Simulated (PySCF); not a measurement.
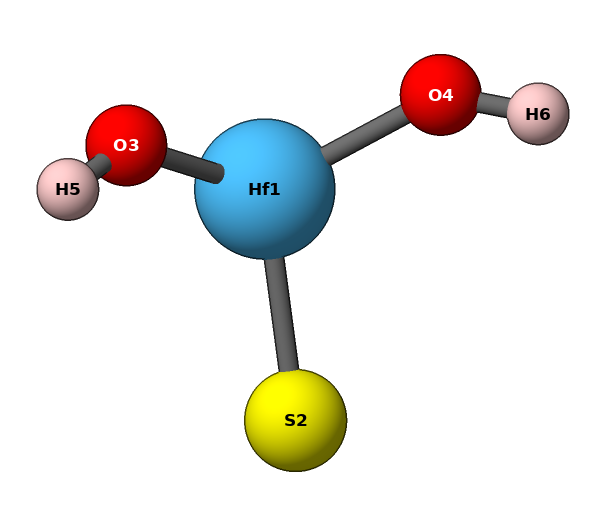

The questions are on atomic polar tensor charges. Charge 0, singlet. The computed structure is the end point of a PBE0/def2-SVP with core potentials optimisation. Method: RKS-based PBE0, Hf def2-SVP with ECP60, S def2-SVP, O def2-SVP, H def2-SVP; scalar-relativistic core potentials; density fitting (PySCF 2.14.0).

List the atomic polar tensor charges.

```tsv
atom	value (e)
Hf1	1.91
S2	−0.74
O3	−0.95
O4	−0.95
H5	0.37
H6	0.37
```

The search tried a few shapes and spins; others may lie lower.

Run time: the PySCF run behind this (6 atoms in its input) took 42 s on 4 threads (processor not recorded).
